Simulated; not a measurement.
# The (110) face of bcc Mo (6-atom slab): surface electronic structure

Wanted: the bands by layer, the work function or ionisation potential, and valence spectra of the (110) face of bcc Mo (6-atom slab).

Program: an electronic-structure code. Level of theory: DFT, PBEsol, plane-wave PAW, scalar-relativistic; PAW set soft_1. Results are calculated unless marked as measured.

## 1. Set-up

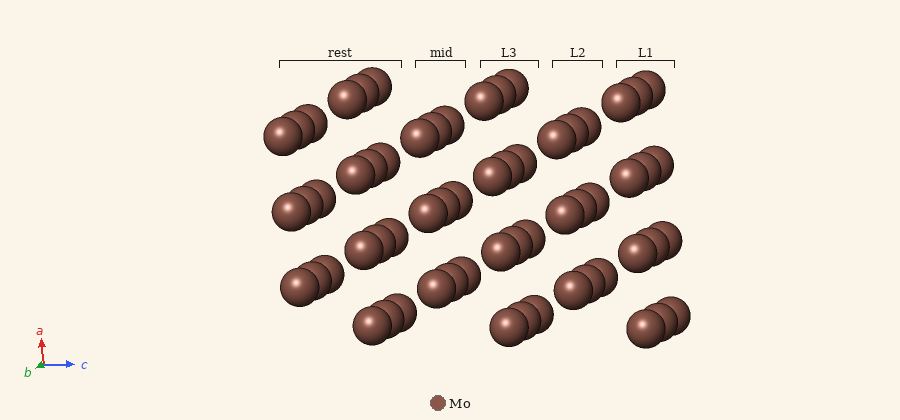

The starting structure, seen from the side, with the c axis across the page (molybdenum brown). 3×2×1 cells are drawn. Some periodic images of atoms are drawn too.

The cell holds 6 atoms: 6 Mo. Cell: a = 3.147 Å, b = 2.725 Å, c = 25.126 Å, α = 90.0°, β = 90.0°, γ = 54.7°. It derives from Mo. How the cell was made: stoichiometric; both faces alike; layers: 6. Regions: L1, 1 atom (1 Mo); L2, 1 atom (1 Mo); L3, 1 atom (1 Mo); mid, 1 atom (1 Mo); rest, 2 atoms (2 Mo). Vacuum lies along c.

## 2. Relaxing the atoms

Levels and vacuum steps follow bond lengths, so the atoms are relaxed first. 2 atoms are held to stand for the bulk.

The input, input.yaml:

```yaml
crystal:
  lattice:
    - [3.147, 0.0, 0.0]
    - [1.5735, 2.2252650404, 0.0]
    - [0.0, 0.0, 25.126325202]
  atoms:
    - { symbol: Mo, position: [0.0, 0.0, 0.721407729] }
    - { symbol: Mo, position: [0.5, 0.0, 0.632844637] }
    - { symbol: Mo, position: [0.0, 0.0, 0.544281546] }
    - { symbol: Mo, position: [0.5, 0.0, 0.455718454] }
    - { symbol: Mo, position: [0.0, 0.0, 0.367155363] }
    - { symbol: Mo, position: [0.5, 0.0, 0.278592271] }
kpoints:
  mp_grid: { grid: [14, 14, 1] }
scf:
  occupations: { method: fermi_dirac, width: 0.05 }
  n_extra_bands: 8
hamiltonian:
  xc: pbesol
  pseudopotentials: { kind: paw, paw: { folder: soft_1 }, xc_functional: pbe }
output:
  forces: true
  write_potential: true
  volumetric_format: []
relax:
  f_tol: 0.03
  max_steps: 45
  constraints: [{ sites: [2, 3] }]
```

Launch:

```console
$ dft run input.yaml --threads 4 --pin off --max-ram 11264MiB --backend cpu --events-out ev --progress --plain --runs-dir out
```

Numbers of over 12 decimals in the logs are rounded to 6 here.

The program printed:

```text
scf.n_extra_bands = 8 over 42 filled bands (N_el = 84.0): the run solves 50 bands
Engine: dft, x86_64-unknown-linux-gnu
Pseudopotentials: kind: paw
Pseudopotential: Mo, paw, valence charge 14, recommended cutoff 420 eV (normal), soft_1/Mo.paw
Functional definition: PBEsol
  exchange = pbesol_x
  correlation = pbesol_c
Crystal: 6 atoms, lattice volume = 175.957 Å³
Basis set: ecut = 420 eV, 3497 PW (Γ), exchange–correlation on 48×40×360 points (8 copies of the dense FFT grid, shifted against one another)
Bands: 50, of which v1, the nominal top of the filled ones, is band 42 counted from 1 (41 counted from 0)
Symmetry: 8 space group operations
Space group: Cmme (ITA 67), of the structure as read, at distance tolerance 5.6e-5 Å
k-points: 57 of 196
Non-local potential: Mo, projectors of the file, l = 0: 3, l = 1: 2, l = 2: 2, l = 3: 1
PAW form: soft (Blöchl's): semilocal exchange-correlation on the pseudo side does not see the compensation charge
PAW frozen core: Mo, regenerated for the run's functional, and the local potential with it (the file was generated under x = pbe(κ = 0.804, μ = 0.219515), c = pbe(β = 0.066725))
PAW one-centre angular grid: Mo, 590 points (default); XC on 64 Gauss nodes
Initial density: superposition of atomic densities (neutral atoms: chi_scale 0, normalization atom)
Initial wavefunctions: pseudopotential atomic-orbital guess
Functional: x = pbesol(κ = 0.804, μ = 0.123457), c = pbesol(β = 0.046)
SCF iter   1: F=—  HF=-29387.235031 eV  |F-HF|=—  |Δ(HF+E_count)|=         —  Δρ=8.06e-2  dr2=3.61e1  ethr=3.10e-3  ⟨swp⟩=9.2  Hψ=13669  notcnv=0
preconditioner: auto → LDOS  [metal: Δε(μ)=0.004 eV  Ē_g=4.499 eV  σ=0.050 eV  W_gap=0.02  n_scr=18 (ndim 8)  ℏωp=16.8 eV  f_vac=0.405  D(μ)=5.68/eV (n_scr^D=18)  β→1.0]
SCF iter   2: F=—  HF=-29383.894188 eV  |F-HF|=—  |Δ(HF+E_count)|=    3.34e0  Δρ=5.16e-2  dr2=1.25e1  ethr=3.10e-3  ⟨swp⟩=4.2  Hψ=7797  notcnv=0  defer=28
SCF iter   3: F=—  HF=-29382.207787 eV  |F-HF|=—  |Δ(HF+E_count)|=    1.69e0  Δρ=8.28e-3  dr2=2.40e-1  ethr=3.10e-3  ⟨swp⟩=3.1  Hψ=6414  notcnv=0  defer=23
SCF iter   4: F=—  HF=-29382.150186 eV  |F-HF|=—  |Δ(HF+E_count)|=   5.76e-2  Δρ=2.51e-3  dr2=2.10e-2  ethr=2.86e-4  ⟨swp⟩=3.4  Hψ=6258  notcnv=0  defer=22
SCF iter   5: F=—  HF=-29382.146934 eV  |F-HF|=—  |Δ(HF+E_count)|=   3.25e-3  Δρ=9.02e-4  dr2=4.33e-3  ethr=2.50e-5  ⟨swp⟩=2.6  Hψ=5473  notcnv=0  defer=22
SCF iter   6: F=—  HF=-29382.146743 eV  |F-HF|=—  |Δ(HF+E_count)|=   1.92e-4  Δρ=3.02e-4  dr2=4.48e-4  ethr=5.16e-6  ⟨swp⟩=2.3  Hψ=4121  notcnv=0  defer=22
SCF iter   7: F=—  HF=-29382.146738 eV  |F-HF|=—  |Δ(HF+E_count)|=   4.26e-6  Δρ=1.07e-4  dr2=1.31e-4  ethr=5.34e-7  ⟨swp⟩=2.7  Hψ=4634  notcnv=0  defer=22
SCF iter   8: F=—  HF=-29382.146745 eV  |F-HF|=—  |Δ(HF+E_count)|=   6.91e-6  Δρ=7.22e-5  dr2=3.74e-5  ethr=1.56e-7  ⟨swp⟩=2.1  Hψ=3857  notcnv=0  defer=22
SCF iter   9: F=-29382.146742 eV  HF=-29382.146742 eV  |F-HF|=1.11e-7  |Δ(HF+E_count)|=   2.95e-6  Δρ=1.45e-5  dr2=1.14e-6  ethr=2.68e-8  ⟨swp⟩=14.2  Hψ=28057  notcnv=0
SCF 1 converged in 9 iterations: F = -29382.146742 eV  dr2 = 1.14e-6
  Residual-converged pass: ⟨swp⟩=1.0  Hψ=3078  notcnv=0  max |occ|·‖R‖ = 7.1e-9 eV (tolerance 1.0e-8 eV)  dr2=1.14e-6  dr2_onsite=5.42e-9  max |Δocc| = 5.2e-10
  greatest PAW one-centre occupation: 0.999 electrons in one spin orbital (limit 2), on the Mo atom at site 3 (counted from 0), in its partial waves of l = 0
relax step   1: F+E_penalty+E_count = -29382.14674230 eV  Δ(F+E_penalty+E_count) = +0.000e0 eV  max|allowed force component| = 8.472e-1 eV/Å  Δτ_max = 0.0000 Å  (9 SCF iters, dr2 threshold 2.25e-5 eV, accepted)
Initial density: handed on by an earlier stage of this run
Initial wavefunctions: those handed on with the density
iter 1 solved again at ethr=2.10e-3 eV; its pass at ethr=3.10e-3 eV (dr2=1.77e0 eV) is discarded
SCF iter   1: F=—  HF=-29382.346756 eV  |F-HF|=—  |Δ(HF+E_count)|=         —  Δρ=1.78e-2  dr2=1.74e0  ethr=2.10e-3  ⟨swp⟩=1.1  Hψ=10782  notcnv=0  defer=4
preconditioner: auto → LDOS  [metal: Δε(μ)=0.017 eV  Ē_g=4.146 eV  σ=0.050 eV  W_gap=0.08  n_scr=18 (ndim 8)  ℏωp=16.8 eV  f_vac=0.424  D(μ)=4.86/eV (n_scr^D=16)  β→1.0]
SCF iter   2: F=—  HF=-29382.263386 eV  |F-HF|=—  |Δ(HF+E_count)|=   8.34e-2  Δρ=7.78e-3  dr2=3.56e-1  ethr=2.07e-3  ⟨swp⟩=2.7  Hψ=4998  notcnv=0  defer=6
SCF iter   3: F=—  HF=-29382.224358 eV  |F-HF|=—  |Δ(HF+E_count)|=   3.90e-2  Δρ=3.05e-3  dr2=5.21e-2  ethr=4.23e-4  ⟨swp⟩=3.5  Hψ=6321  notcnv=0  defer=33
SCF iter   4: F=—  HF=-29382.213359 eV  |F-HF|=—  |Δ(HF+E_count)|=   1.10e-2  Δρ=7.06e-4  dr2=2.26e-3  ethr=6.20e-5  ⟨swp⟩=2.6  Hψ=4805  notcnv=0  defer=36
SCF iter   5: F=—  HF=-29382.213438 eV  |F-HF|=—  |Δ(HF+E_count)|=   7.87e-5  Δρ=2.15e-4  dr2=1.41e-4  ethr=2.69e-6  ⟨swp⟩=2.5  Hψ=4448  notcnv=0  defer=36
SCF iter   6: F=-29382.213476 eV  HF=-29382.213479 eV  |F-HF|=3.33e-6  |Δ(HF+E_count)|=   4.17e-5  Δρ=6.69e-5  dr2=1.16e-5  ethr=5.34e-8  ⟨swp⟩=12.5  Hψ=30032  notcnv=0
SCF 2 converged in 6 iterations: F = -29382.213476 eV  dr2 = 1.16e-5
  greatest PAW one-centre occupation: 0.999 electrons in one spin orbital (limit 2), on the Mo atom at site 4 (counted from 0), in its partial waves of l = 0
relax step   2: F+E_penalty+E_count = -29382.21347614 eV  Δ(F+E_penalty+E_count) = -6.673e-2 eV  max|allowed force component| = 7.580e-1 eV/Å  Δτ_max = 0.1994 Å  (6 SCF iters, dr2 threshold 4.49e-5 eV, accepted)
SCF iter   1: F=—  HF=-29382.275831 eV  |F-HF|=—  |Δ(HF+E_count)|=         —  Δρ=4.93e-3  dr2=1.42e-1  ethr=1.28e-3  ⟨swp⟩=3.5  Hψ=5298  notcnv=0  defer=37
preconditioner: auto → LDOS  [metal: Δε(μ)=0.020 eV  Ē_g=4.089 eV  σ=0.050 eV  W_gap=0.10  n_scr=18 (ndim 8)  ℏωp=16.8 eV  f_vac=0.428  D(μ)=5.02/eV (n_scr^D=18)  β→1.0]
SCF iter   2: F=—  HF=-29382.269649 eV  |F-HF|=—  |Δ(HF+E_count)|=   6.18e-3  Δρ=2.26e-3  dr2=2.84e-2  ethr=1.69e-4  ⟨swp⟩=2.9  Hψ=4903  notcnv=0  defer=34
SCF iter   3: F=—  HF=-29382.266423 eV  |F-HF|=—  |Δ(HF+E_count)|=   3.23e-3  Δρ=1.08e-3  dr2=6.67e-3  ethr=3.39e-5  ⟨swp⟩=3.5  Hψ=6022  notcnv=0  defer=34
SCF iter   4: F=—  HF=-29382.264915 eV  |F-HF|=—  |Δ(HF+E_count)|=   1.51e-3  Δρ=2.45e-4  dr2=2.87e-4  ethr=7.95e-6  ⟨swp⟩=2.6  Hψ=4519  notcnv=0  defer=33
SCF iter   5: F=-29382.264899 eV  HF=-29382.264902 eV  |F-HF|=3.51e-6  |Δ(HF+E_count)|=   1.27e-5  Δρ=5.82e-5  dr2=1.08e-5  ethr=4.28e-8  ⟨swp⟩=13.2  Hψ=30090  notcnv=0
SCF 3 converged in 5 iterations: F = -29382.264899 eV  dr2 = 1.08e-5
relax step   3: F+E_penalty+E_count = -29382.26489857 eV  Δ(F+E_penalty+E_count) = -5.142e-2 eV  max|allowed force component| = 9.155e-2 eV/Å  Δτ_max = 0.0362 Å  (5 SCF iters, dr2 threshold 3.59e-5 eV, accepted)
SCF iter   1: F=—  HF=-29382.273812 eV  |F-HF|=—  |Δ(HF+E_count)|=         —  Δρ=5.10e-3  dr2=2.43e-1  ethr=1.60e-3  ⟨swp⟩=3.3  Hψ=4983  notcnv=0  defer=35
preconditioner: auto → LDOS  [metal: Δε(μ)=0.006 eV  Ē_g=4.059 eV  σ=0.050 eV  W_gap=0.03  n_scr=18 (ndim 8)  ℏωp=16.8 eV  f_vac=0.417  D(μ)=4.93/eV (n_scr^D=18)  β→1.0]
SCF iter   2: F=—  HF=-29382.266163 eV  |F-HF|=—  |Δ(HF+E_count)|=   7.65e-3  Δρ=1.63e-3  dr2=1.15e-2  ethr=2.90e-4  ⟨swp⟩=2.2  Hψ=3704  notcnv=0  defer=34
SCF iter   3: F=—  HF=-29382.264449 eV  |F-HF|=—  |Δ(HF+E_count)|=   1.71e-3  Δρ=6.80e-4  dr2=1.62e-3  ethr=1.37e-5  ⟨swp⟩=3.2  Hψ=5652  notcnv=0  defer=34
SCF iter   4: F=—  HF=-29382.264187 eV  |F-HF|=—  |Δ(HF+E_count)|=   2.62e-4  Δρ=7.76e-5  dr2=1.31e-5  ethr=1.93e-6  ⟨swp⟩=2.7  Hψ=4880  notcnv=0  defer=34
SCF iter   5: F=—  HF=-29382.264287 eV  |F-HF|=—  |Δ(HF+E_count)|=   9.96e-5  Δρ=3.72e-5  dr2=6.26e-6  ethr=1.56e-8  ⟨swp⟩=2.8  Hψ=5714  notcnv=0  defer=34
SCF iter   6: F=—  HF=-29382.264286 eV  |F-HF|=—  |Δ(HF+E_count)|=   5.39e-7  Δρ=1.15e-5  dr2=5.44e-7  ethr=7.45e-9  ⟨swp⟩=2.6  Hψ=5000  notcnv=0  defer=34
SCF iter   7: F=-29382.264286 eV  HF=-29382.264287 eV  |F-HF|=3.09e-8  |Δ(HF+E_count)|=   2.77e-7  Δρ=3.86e-6  dr2=9.50e-8  ethr=1.19e-10  ⟨swp⟩=12.3  Hψ=23189  notcnv=0
SCF 4 converged in 7 iterations: F = -29382.264286 eV  dr2 = 9.50e-8
relax step   4: F+E_penalty+E_count = -29382.26428647 eV  Δ(F+E_penalty+E_count) = +6.121e-4 eV  max|allowed force component| = 1.398e-1 eV/Å  Δτ_max = 0.0379 Å  (7 SCF iters, rejected (line search))
SCF iter   1: F=—  HF=-29382.269931 eV  |F-HF|=—  |Δ(HF+E_count)|=         —  Δρ=3.02e-3  dr2=9.62e-2  ethr=9.66e-4  ⟨swp⟩=2.2  Hψ=4281  notcnv=0  defer=33
preconditioner: auto → LDOS  [metal: Δε(μ)=0.014 eV  Ē_g=4.074 eV  σ=0.050 eV  W_gap=0.07  n_scr=18 (ndim 8)  ℏωp=16.8 eV  f_vac=0.419  D(μ)=5.13/eV (n_scr^D=18)  β→1.0]
SCF iter   2: F=—  HF=-29382.267407 eV  |F-HF|=—  |Δ(HF+E_count)|=   2.52e-3  Δρ=8.94e-4  dr2=3.01e-3  ethr=1.15e-4  ⟨swp⟩=1.8  Hψ=3473  notcnv=0  defer=32
SCF iter   3: F=—  HF=-29382.266926 eV  |F-HF|=—  |Δ(HF+E_count)|=   4.81e-4  Δρ=4.69e-4  dr2=9.29e-4  ethr=3.58e-6  ⟨swp⟩=3.0  Hψ=5662  notcnv=0  defer=32
SCF iter   4: F=—  HF=-29382.266757 eV  |F-HF|=—  |Δ(HF+E_count)|=   1.68e-4  Δρ=6.73e-5  dr2=1.19e-5  ethr=1.11e-6  ⟨swp⟩=2.2  Hψ=4275  notcnv=0  defer=32
SCF iter   5: F=—  HF=-29382.266859 eV  |F-HF|=—  |Δ(HF+E_count)|=   1.02e-4  Δρ=2.15e-5  dr2=1.47e-6  ethr=1.42e-8  ⟨swp⟩=2.9  Hψ=5858  notcnv=0  defer=32
SCF iter   6: F=—  HF=-29382.266860 eV  |F-HF|=—  |Δ(HF+E_count)|=   4.35e-7  Δρ=7.90e-6  dr2=3.57e-7  ethr=1.75e-9  ⟨swp⟩=2.2  Hψ=4179  notcnv=0  defer=32
SCF iter   7: F=-29382.266860 eV  HF=-29382.266860 eV  |F-HF|=2.11e-8  |Δ(HF+E_count)|=   9.69e-8  Δρ=2.74e-6  dr2=5.02e-8  ethr=1.19e-10  ⟨swp⟩=12.0  Hψ=22520  notcnv=0
SCF 5 converged in 7 iterations: F = -29382.266860 eV  dr2 = 5.02e-8
relax step   5: F+E_penalty+E_count = -29382.26685962 eV  Δ(F+E_penalty+E_count) = -1.961e-3 eV  max|allowed force component| = 1.171e-2 eV/Å  Δτ_max = 0.0190 Å  (7 SCF iters, accepted)
NSCF: frozen V_eff on 57 k-points
the band table was solved once a step of the walk had ended and its energy, with any forces and stress, was formed, with the checks that follow a solve (13330 applications of the Hamiltonian). They found nothing against the state; the energy, forces and stress were not computed again (output.eigenvalues in the input reference)
WARN: The output density's exchange-correlation potential varies sharply where the density is thin. Do not read a vacuum level from v_tot or v_xc, or from such a field of the output density. On a cell that repeats whose density bears no net charge and no dipole along the vacuum's axis use v_es (v_loc + v_h of the components); under efield.dipole_correction with no amplitude use v_es + v_field, which holds any externa [...]
SCF converged after 7 iterations
Free energy (F): -29382.266860 eV
Harris-Foulkes:  -29382.266860 eV  (|F-HF|=2.11e-8)
Internal energy: -29382.225121 eV  (E = F + TS)
E sigma→0 (E₀):  -29382.245990 eV
Entropy (-TS):   -0.041739 eV (-6.957 meV/atom)
Fermi energy:    9.079601 eV
--- Per-component energies (eV) ---
  E_band       = -1331.472928
  E_kinetic    = 2532.997844
  E_local      = -93795.888315  (includes V_loc(G=0)·N_el)
  E_nonlocal   = 902.604989
  E_hartree    = 45654.039014
  E_xc         = -1049.336761
  E_vxc        = -1312.709621  (∫ρ·V_xc dr)
  E_paw        = -18926.473034  (= ΣΔE_a)
  E_vpaw       = -966.612180  (= ΣTr[D̂ρ^β])
  E_aug_tail   = 0.000273  (compensation charges beyond the density's cutoff)
  E_ewald      = 35298.575071
  E_core_change = 1.255800  (= ΣΔE_core)
  E_smearing   = -0.041739  (= −TS)
  E_closure    = 0.000000  (closes the sum)
  Σ components = -29382.266860   (vs F -29382.266860, Δ=0.00e0)
--- Forces (eV/Å), atoms counted from 1 ---
  atom   1  Mo     0.00000000     0.00000000     0.01171368
  atom   2  Mo     0.00000000     0.00000000     0.00036954
  atom   3  Mo     0.00000000     0.00000000    -0.11620842
  atom   4  Mo     0.00000000     0.00000000     0.11620842
  atom   5  Mo     0.00000000     0.00000000    -0.00036954
  atom   6  Mo     0.00000000     0.00000000    -0.01171368
  max |Σ_I F_I| component: 5.20e-18 eV/Å
--- Band table (eV; the first three rows and the last of 57) ---
  k-point 0: bands = [... 38 lower, 7.7395, 7.8218, 7.8532, 8.2775, 8.6175, 9.5166, 9.8485, 10.1716, ... 4 higher]
  k-point 1: bands = [... 38 lower, 7.8140, 7.8435, 7.8866, 8.2022, 8.2298, 9.1197, 9.3419, 9.4369, ... 4 higher]
  k-point 2: bands = [... 38 lower, 7.6846, 7.8335, 8.0869, 8.1737, 8.2513, 8.3285, 8.5269, 8.8752, ... 4 higher]
  k-point 56: bands = [... 38 lower, 7.5486, 7.7169, 8.0533, 8.1859, 8.4634, 9.0277, 9.8666, 10.1960, ... 4 higher]
--- Relaxed structure (5 steps of the walk, 4 accepted, 0 SCFs on fresh bases) ---
  F+E_penalty+E_count = -29382.26685962 eV   max|allowed force component| = 1.171e-2 eV/Å
  atoms:
    - { symbol: Mo, position: [0, 0.0, 0.715580] }
    - { symbol: Mo, position: [0.5, 0.0, 0.632372] }
    - { symbol: Mo, position: [0.0, 0.0, 0.544281546] }
    - { symbol: Mo, position: [0.5, 0.0, 0.455718454] }
    - { symbol: Mo, position: [0, 0.0, 0.367628] }
    - { symbol: Mo, position: [0.5, 0.0, 0.284420] }
```

Run time: 31 s. Hardware: 4 threads of Intel Xeon at 2.60GHz (Ice Lake), shared host; peak memory 0.82 GiB; 2 min of CPU time.

The steps of the relaxation:

```
step  energy less that of the first step (eV)  largest force component (eV/Å)
   1                                   0.0000                          0.8472
   2                                  -0.0667                          0.7580
   3                                  -0.1182                          0.0916
   4                                  -0.1175                          0.1398
   5                                  -0.1201                          0.0117
```

Relaxation step 4 was tried and not accepted.

Forces are held to the 8 operations that the run works with; a distortion that breaks them can't arise in this run.

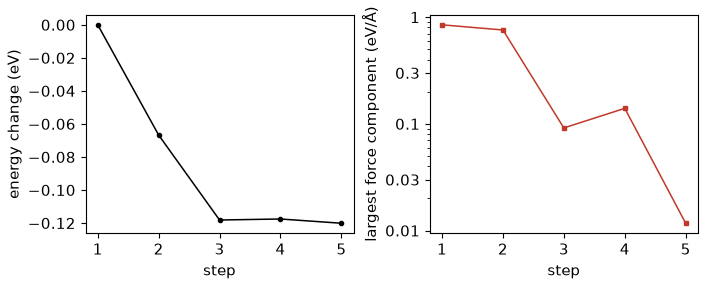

Energy and largest force along the relaxation.

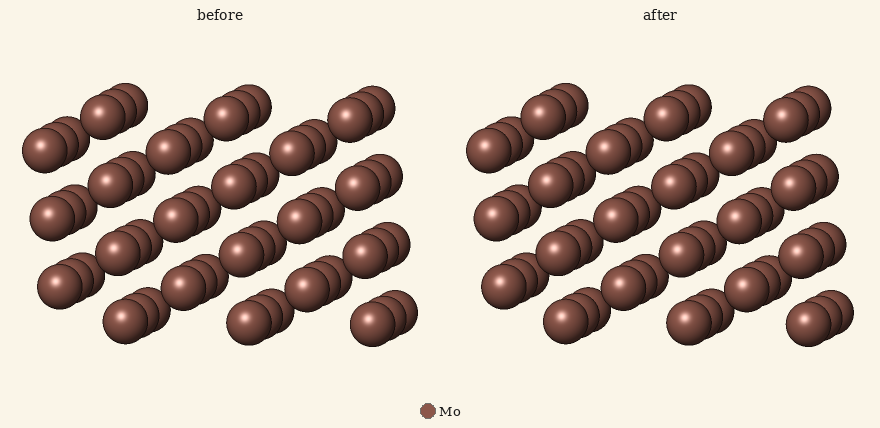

The structure before and after the relaxation, drawn at the same scale.

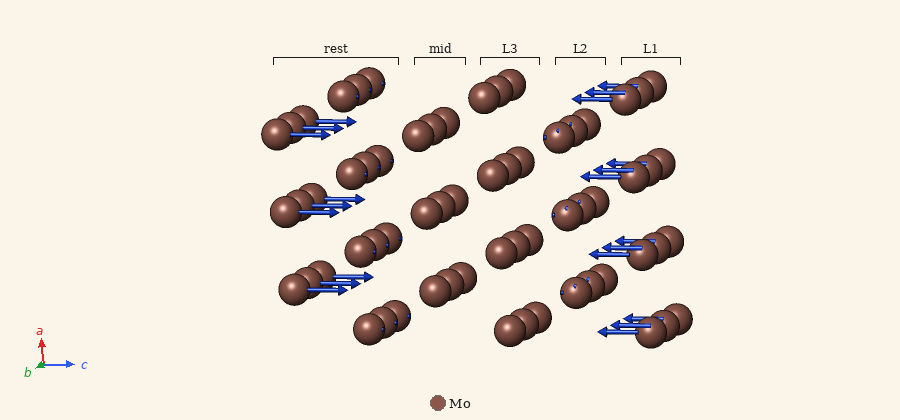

Displacements in the relaxation, exaggerated; the longest in the cell stands for 0.15 Å. 3×2×1 cells are drawn. Some periodic images of atoms are drawn too.

The atoms that moved most (Å):

```
atom     dx     dy      dz  length
 Mo1  0.000  0.000  -0.146   0.146
 Mo6  0.000  0.000   0.146   0.146
 Mo2  0.000  0.000  -0.012   0.012
 Mo5  0.000  0.000   0.012   0.012
```

This step gave:

| Property | Result |
| --- | --- |
| free energy | -29382.2669 eV |
| energy at zero smearing | -29382.2460 eV |
| smearing term TS | 0.04174 eV |
| Fermi energy | 9.080 eV |
| symmetry operations | 8 |
| work function, upper face | 4.622 eV |
| work function, lower face | 4.622 eV |

The relaxation ends 20 meV an atom lower, with a largest force component of 0.012 eV/Å on the free atoms.

[end of part 1 of 3]

[Logs are printed without paths, hosts, clocks, repeated set-up lines and the standing remarks that a program may print on its own settings, such as how far it seeks lower states.]

[Hosts, paths, dates, database ids (printed as entryN), source tags and the programs' standing remarks are cut or masked in the printed files.]

[Maps of the electrostatic potential energy from the program leave out the sawtooth potential of an applied field or a dipole correction, so their vacuum need not be flat; work functions include it.]
